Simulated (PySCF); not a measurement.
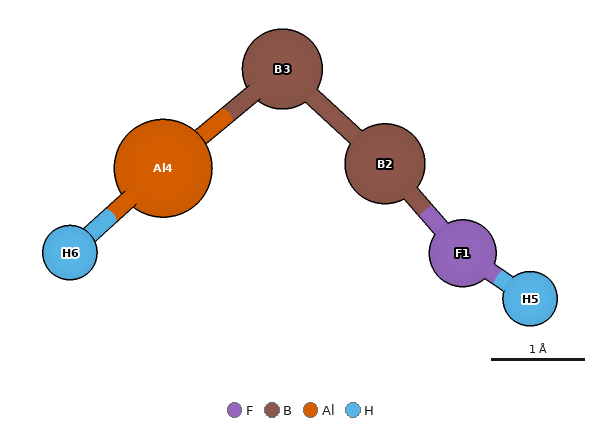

*The input geometry (ball-and-stick view, seen at a tilt; atoms are numbered from 1 in the order of the input). Sticks mark near contacts.*

Geometry relaxation, with input and output: AlB₂H₂F (part 1 of 2)

The run: geometry relaxation of AlB₂H₂F. Method and program: RKS PBE-D4/def2-SVP, density fitting (PySCF 2.14.0).

### The input
```python
import json, numpy as np
from pyscf import gto, scf, dft, mp, cc
EV, BOHR = 27.211386245988, 0.529177210903
mol = gto.M(atom="""
F -0.567314 -2.001688 1.161633
B 0.192216 -1.143468 0.569368
B 0.921117 -0.038247 -0.154043
Al -0.690322 1.024176 -0.452271
H -0.945077 -2.549596 1.782271
H -2.028713 1.845986 -0.670103
""", basis="def2-svp", charge=0, spin=0, max_memory=4335, verbose=0)
def mean_field(mol, dm=None):
    mf = dft.RKS(mol, xc="pbe").density_fit()
    mf.conv_tol = 1e-9; mf.grids.level = 4
    mf.kernel(dm0=dm)
    if not mf.converged: mf = mf.newton().run(mf.mo_coeff, mf.mo_occ)
    assert mf.converged
    return mf
def d4(mol):
    from pyscf.dispersion.dftd4 import DFTD4Dispersion
    real = gto.M(atom=[(mol.atom_pure_symbol(i), mol.atom_coord(i)) for i in range(6)], unit='B', charge=mol.charge, spin=None, basis='def2-svp', verbose=0)
    r = DFTD4Dispersion(real, xc="pbe", atm=True).get_dispersion(grad=True); return r["energy"], r["gradient"]
def energy_and_gradient(mol, dm=None):
    mf = mean_field(mol, dm); e, g = d4(mol)
    return mf, (mf.e_tot + e) * EV, (mf.nuc_grad_method().kernel()[:6] + g) * EV / BOHR
out = {}
# rational-function steps on a BFGS-updated Hessian; the first Hessian (eV/A^2) comes from GFN2-xTB
H = np.load("h0.npy"); x = mol.atom_coords(unit="A").ravel(); dm = old = None; trust = 0.2; steps = []
for it in range(90):
    mol.set_geom_(x.reshape(-1, 3), unit="A"); mf, e, g = energy_and_gradient(mol, dm); g = g.ravel(); dm = mf.make_rdm1()
    print(f"relax step {it + 1}: E = {e:.6f} eV, largest force component {abs(g).max():.4f} eV/A", flush=True); steps.append([e, x.reshape(-1, 3).tolist(), (-g).reshape(-1, 3).tolist()])
    if abs(g).max() < 0.03: out['converged'] = True; break
    if old is not None:
        s, z = x - old[0], g - old[1]
        if s @ z > 1e-8: H = H + np.outer(z, z) / (s @ z) - np.outer(H @ s, H @ s) / (s @ H @ s)
        trust = max(0.03, trust / 2) if e > old[2] + 1e-4 else min(0.35, trust * 1.3)
    w, V = np.linalg.eigh(H); w = np.maximum(abs(w), 0.08); f = V.T @ g; M = np.diag(np.append(w, 0.0)); M[-1, :-1] = M[:-1, -1] = f
    dx = V @ (-f / (w - np.linalg.eigvalsh(M)[0])); big = np.linalg.norm(dx.reshape(-1, 3), axis=1).max(); dx *= min(1, trust / big)
    old = (x, g, e); x = x + dx
out.update(energy=e, forces=steps[-1][2], positions=steps[-1][1], steps=steps)
out['s2'] = mf.spin_square()[0]; out['nelec'] = mol.nelec
print(f"Total energy {out['energy']:.6f} eV, <S^2> {out['s2']:.4f}")
json.dump(out, open("out.json", "w"), default=float)
```

Command:
```bash
OMP_NUM_THREADS=2 python run.py
```

### Output
```
relax step 1: E = -10677.582738 eV, largest force component 6.3988 eV/A
relax step 2: E = -10678.663722 eV, largest force component 4.2917 eV/A
relax step 3: E = -10679.095023 eV, largest force component 1.9938 eV/A
relax step 4: E = -10678.794252 eV, largest force component 2.9604 eV/A
relax step 5: E = -10679.204642 eV, largest force component 1.8195 eV/A
relax step 6: E = -10679.455171 eV, largest force component 0.8655 eV/A
relax step 7: E = -10679.451811 eV, largest force component 1.2291 eV/A
relax step 8: E = -10679.530699 eV, largest force component 0.4581 eV/A
relax step 9: E = -10679.480973 eV, largest force component 1.4459 eV/A
relax step 10: E = -10679.570828 eV, largest force component 0.4542 eV/A
relax step 11: E = -10679.576542 eV, largest force component 0.3975 eV/A
relax step 12: E = -10679.569937 eV, largest force component 1.3879 eV/A
relax step 13: E = -10679.601756 eV, largest force component 0.4945 eV/A
relax step 14: E = -10679.625053 eV, largest force component 0.2662 eV/A
relax step 15: E = -10679.638886 eV, largest force component 0.2298 eV/A
relax step 16: E = -10679.655922 eV, largest force component 0.5144 eV/A
relax step 17: E = -10679.672534 eV, largest force component 0.2559 eV/A
relax step 18: E = -10679.682843 eV, largest force component 0.2105 eV/A
relax step 19: E = -10679.683903 eV, largest force component 0.4741 eV/A
relax step 20: E = -10679.691079 eV, largest force component 0.1673 eV/A
relax step 21: E = -10679.692184 eV, largest force component 0.1851 eV/A
relax step 22: E = -10679.694621 eV, largest force component 0.1080 eV/A
relax step 23: E = -10679.699125 eV, largest force component 0.1944 eV/A
relax step 24: E = -10679.702824 eV, largest force component 0.1969 eV/A
relax step 25: E = -10679.705660 eV, largest force component 0.0704 eV/A
relax step 26: E = -10679.707093 eV, largest force component 0.3414 eV/A
relax step 27: E = -10679.707395 eV, largest force component 0.2379 eV/A
relax step 28: E = -10679.710749 eV, largest force component 0.1197 eV/A
relax step 29: E = -10679.710386 eV, largest force component 0.2308 eV/A
relax step 30: E = -10679.712879 eV, largest force component 0.1576 eV/A
relax step 31: E = -10679.713458 eV, largest force component 0.0280 eV/A
```

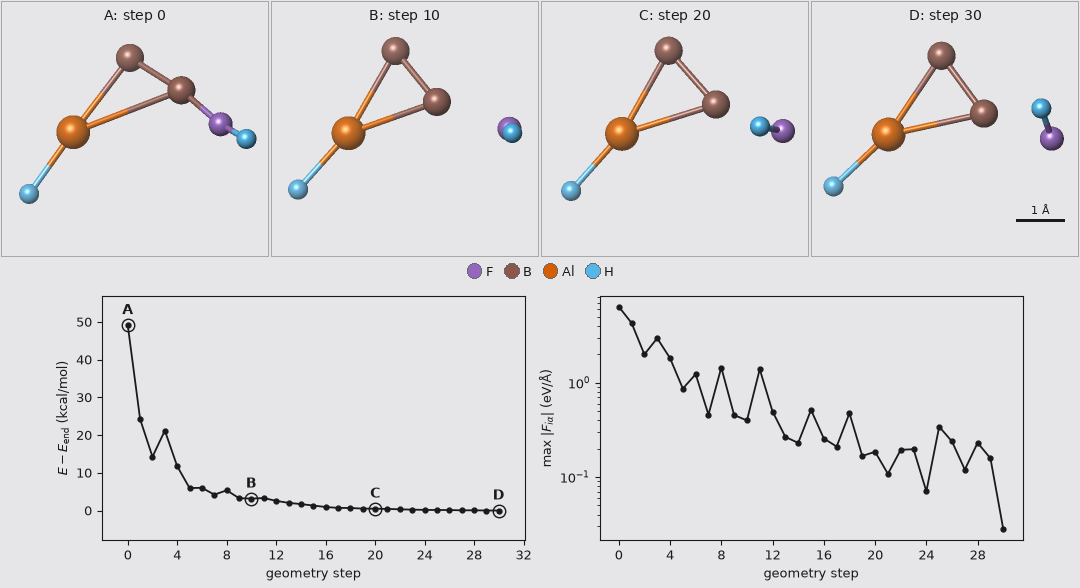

*Frames of the relaxation (ball-and-stick view, seen at a tilt) above the curves, on which the letters mark them (the first geometry is step 0 here and step 1 in the log).*

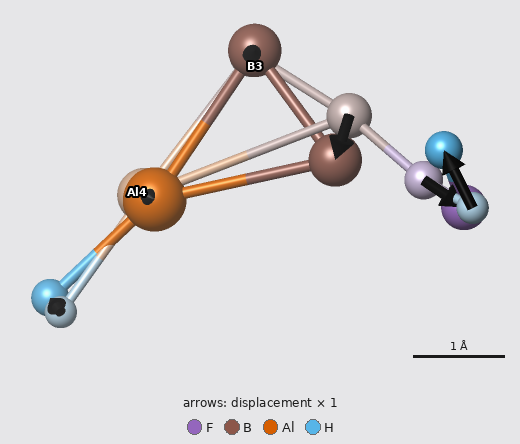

*Start (faint) and end (solid) with the displacements as black arrows, at true length (ball-and-stick view, seen at a tilt). The two geometries are laid on each other by the best rigid fit.*

The atom that moves furthest after the best rigid fit is H5 (0.71 Å). By element the largest moves are H 0.71 Å, F 0.54 Å, B 0.54 Å, Al 0.18 Å. Among the contacts that change: B2–Al4 2.554 → 2.106 Å, F1–B2 1.290 → 1.707 Å, F1–H5 0.910 → 0.966 Å, B3–Al4 1.953 → 1.988 Å. Among the angles that change: B2–B3–Al4 94.2° → 72.0°, B3–B2–Al4 49.7° → 63.9°, B3–Al4–H6 178.0° → 166.4°. After 30 geometry steps the energy has fallen by 49.1 kcal/mol. The largest force component goes from 6.4 to 0.028 eV/Å. (Atoms are counted from 1 in the order of the input.)

```
Total energy -10679.713458 eV, <S^2> 0.0000
```

### Trajectory as extended XYZ (Å, eV, eV/Å), 31 frames, from step=1 to step=31
```
6
Properties=species:S:1:pos:R:3:forces:R:3 step=1 energy=-10677.58274
F    -0.5673   -2.0017    1.1616   -3.2505  -3.4974   0.4664
B     0.1922   -1.1435    0.5694    3.3976   6.3988  -3.5949
B     0.9211   -0.0382   -0.1540    0.2948   0.0585  -0.0790
Al   -0.6903    1.0242   -0.4523    0.6899  -1.1390   0.4712
H    -0.9451   -2.5496    1.7823   -0.9816  -2.0386   2.8224
H    -2.0287    1.8460   -0.6701   -0.1510   0.2180  -0.0863
6
Properties=species:S:1:pos:R:3:forces:R:3 step=2 energy=-10678.66372
F    -0.6467   -1.9940    1.1176   -2.4178  -2.9823   0.2996
B     0.0699   -0.9928    0.5209    1.9812   4.2917  -1.9951
B     1.0266   -0.0114   -0.1776    0.1358  -0.3899   0.1815
Al   -0.6797    0.9145   -0.3968    0.1018  -0.4284   0.2313
H    -0.8954   -2.5803    1.8272    0.1841  -0.5497   1.3251
H    -1.9929    1.8013   -0.6546    0.0145   0.0579  -0.0416
6
Properties=species:S:1:pos:R:3:forces:R:3 step=3 energy=-10679.09502
F    -0.7173   -2.1041    1.0056   -0.4886  -1.9938   1.7604
B    -0.0935   -0.7920    0.4971    1.7087  -0.2266   0.1296
B     1.0705    0.0434   -0.1681   -0.6129  -0.7213   0.5344
Al   -0.6858    0.9041   -0.3713   -0.8391   1.2785  -0.5254
H    -0.6825   -2.6889    1.9266    0.1676   1.5760  -1.8229
H    -2.0097    1.7741   -0.6524    0.0643   0.0863  -0.0756
6
Properties=species:S:1:pos:R:3:forces:R:3 step=4 energy=-10678.79425
F    -0.6588   -2.3529    0.9707    0.1142  -0.8313   2.5259
B     0.1407   -0.8432    0.6790   -2.9604  -1.6188   0.9327
B     0.9380    0.0917   -0.0909    1.9264   2.0166  -1.6367
Al   -0.7193    1.0962   -0.4612    0.1995  -0.8978   0.8158
H    -0.7642   -2.8209    1.9278    0.4271   1.4492  -2.5873
H    -2.0548    1.9650   -0.7875    0.2932  -0.1190  -0.0506
6
Properties=species:S:1:pos:R:3:forces:R:3 step=5 energy=-10679.20464
F    -0.6410   -2.3081    0.9878   -0.1107  -0.6012   0.3407
B     0.1386   -0.8082    0.7170   -1.8195  -0.1888   0.2200
B     0.9998    0.0847   -0.1168    1.0042   0.9740  -0.8153
Al   -0.7335    1.0263   -0.3627    0.3149  -0.6414   0.5787
H    -0.8693   -2.8032    1.7966    0.3593   0.6399  -0.3696
H    -2.0130    1.9440   -0.7838    0.2517  -0.1835   0.0452
6
Properties=species:S:1:pos:R:3:forces:R:3 step=6 energy=-10679.45517
F    -0.6720   -2.2871    0.9771   -0.3437  -0.8655   0.2798
B    -0.0072   -0.8468    0.5573    0.1941   0.7032  -0.2561
B     1.0614    0.0542   -0.1282   -0.2543  -0.2566   0.3211
Al   -0.6788    1.0095   -0.2661   -0.0815  -0.1926  -0.0602
H    -0.8737   -2.6898    1.8434    0.3324   0.6275  -0.3937
H    -1.9482    1.8948   -0.7458    0.1521  -0.0162   0.1092
6
Properties=species:S:1:pos:R:3:forces:R:3 step=7 energy=-10679.45181
F    -0.6676   -2.3615    0.8349   -0.1287  -0.4709  -0.2073
B    -0.0310   -0.8062    0.5320    1.2291   0.0734   0.0193
B     1.1262    0.2021    0.1074   -1.1178  -0.7984   0.4298
Al   -0.7233    0.9355   -0.2033   -0.2078   0.9513  -0.4318
H    -0.9037   -2.7270    1.6863    0.1548   0.3450   0.1073
H    -1.9231    1.8913   -0.7199    0.0706  -0.0993   0.0823
6
Properties=species:S:1:pos:R:3:forces:R:3 step=8 energy=-10679.53070
F    -0.6659   -2.3914    0.8278   -0.1486  -0.4581   0.1759
B    -0.0186   -0.8347    0.5068    0.3043  -0.0587  -0.0470
B     1.0868    0.1411    0.0095   -0.2582  -0.3285   0.2455
Al   -0.7078    0.9709   -0.2160    0.0402   0.2921  -0.0651
H    -0.9207   -2.7052    1.7030    0.2380   0.4371  -0.2609
H    -1.8971    1.9542   -0.5944   -0.1752   0.1169  -0.0489
6
Properties=species:S:1:pos:R:3:forces:R:3 step=9 energy=-10679.48097
F    -0.7029   -2.4983    0.7307   -0.4225  -0.5206   1.2198
B    -0.0283   -0.9635    0.3735    0.5159   1.4457  -0.1113
B     1.0853    0.1435    0.1152   -0.6117  -1.0912   0.3309
Al   -0.6404    1.0860   -0.1057   -0.1588  -0.4878  -0.0985
H    -0.9932   -2.6975    1.6608    0.6122   0.6281  -1.4459
H    -1.8411    2.0684   -0.5408    0.0649   0.0261   0.1042
6
Properties=species:S:1:pos:R:3:forces:R:3 step=10 energy=-10679.57083
F    -0.6750   -2.5000    0.7449   -0.0782  -0.2157   0.1971
B    -0.0208   -0.8990    0.4398   -0.4542   0.0144   0.0247
B     1.0659    0.1047    0.0351    0.2904   0.0510   0.0542
Al   -0.6632    1.0608   -0.1264   -0.1295  -0.1301  -0.0347
H    -0.9709   -2.7188    1.6331    0.2454   0.3731  -0.3261
H    -1.8553    2.0928   -0.4951    0.1262  -0.0916   0.0847
```

Time and hardware: the PySCF run behind this (6 atoms in its input) took 1.9 min of wall time on 2 threads of AMD EPYC 7B13. The host was shared with other jobs.
